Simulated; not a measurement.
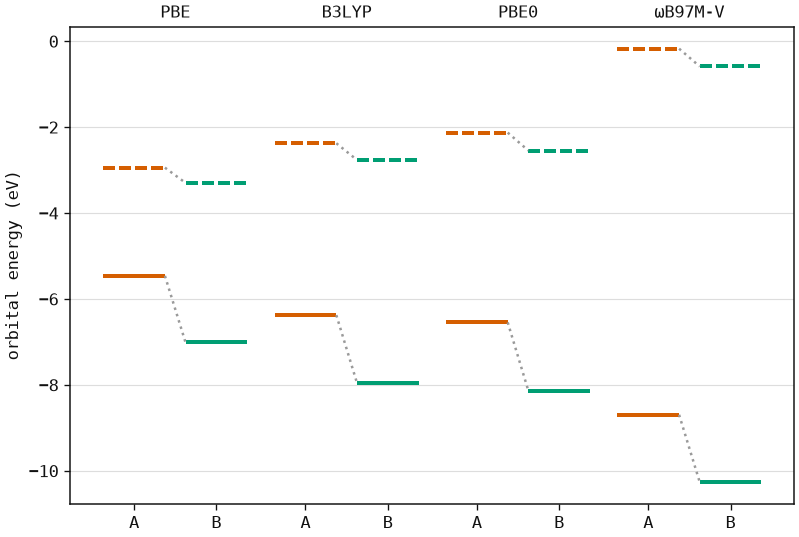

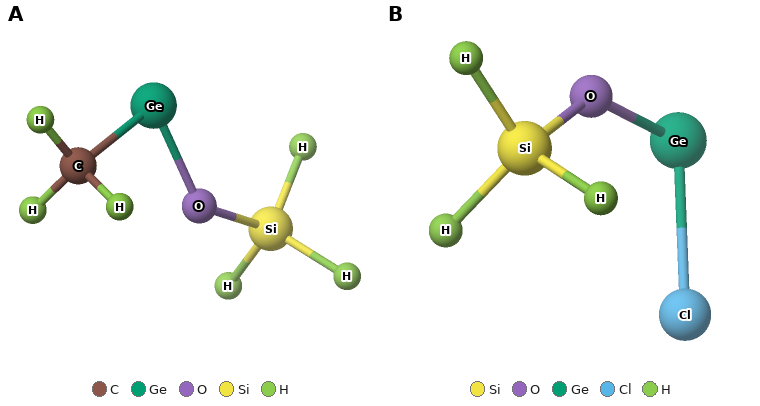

One change: A, CH₆GeOSi (SMILES [CH3][Ge][O][SiH3]), becomes B, GeSiH₃OCl (SMILES [SiH3][O][Ge][Cl]). CH₃ on Ge is replaced by Cl. HOMO (solid) and LUMO (dashed) computed in def2-TZVPP at PBE0-D4/def2-TZVP geometries, both minima by their frequencies, gas phase.

Question: What does the change do to HOMO and LUMO?

Answer: PBE: the HOMO falls by 1.55 eV, the LUMO falls by 0.35 eV, and the separation goes from 2.52 to 3.71 eV. B3LYP: the HOMO falls by 1.57 eV, the LUMO falls by 0.39 eV, and the separation goes from 4.00 to 5.19 eV. PBE0: the HOMO falls by 1.59 eV, the LUMO falls by 0.42 eV, and the separation goes from 4.42 to 5.59 eV. ωB97M-V: the HOMO falls by 1.56 eV, the LUMO falls by 0.41 eV, and the separation goes from 8.52 to 9.68 eV.

Question: Do the functionals agree on the effect?

Answer: They agree on the direction for both levels; the HOMO shift lies between −1.59 and −1.55 eV and the LUMO shift between −0.42 and −0.35 eV, while the separations themselves differ by up to 6.0 eV between functionals.

Caveats: one conformer of each flexible molecule.
